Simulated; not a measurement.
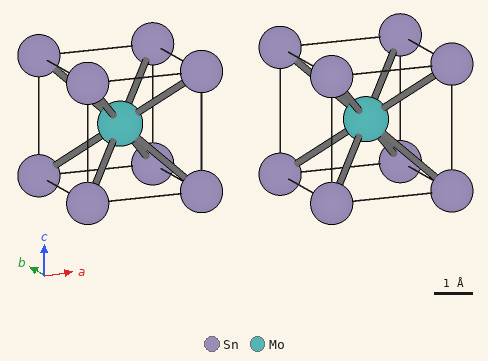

Two geometries of a crystal of SnMo (a generated structure, set up in Pm-3m) (coarse preliminary run), drawn at one scale. One is the start of a relaxation, the other its converged end. A ball-and-stick model of the cell of the calculation, seen slightly off an axis.

All numbers below come from DFT PBE, scalar-relativistic, plane waves, PAW. (plane-wave cutoff 420 eV; k-point mesh 6 × 6 × 6; occupations gaussian; smearing width 0.1 eV; no spin polarisation; cell and atoms relaxed; force threshold 0.04 eV/Å; at most 70 steps)

Which geometry has the lower energy?

The left one is the relaxed one. No atom moves by more than 0.005 Å relative to the cell. Cell: a = b = c 3.520 → 3.333 Å (−5.3 %). Volume −15.1 %. Some distances before and after: Mo–Sn 3.048 → 2.886 Å. The space group stays Pm-3m (No. 221). Over 3 accepted moves (4 points after the start) the energy falls by 0.407 eV per cell of the calculation. All forces vanish by symmetry, so only the cell relaxes. Pressure: −16.90 GPa at the start and 0.01 GPa at the end. The SCF was repeated once at an unchanged geometry on a basis and grid sized afresh for the cell, which shifted the energy by 2.0 meV per cell of the calculation at most. The run took 5.6 s on 1 thread of Arm Neoverse V1, on a shared host, peak memory 0.3 GiB.
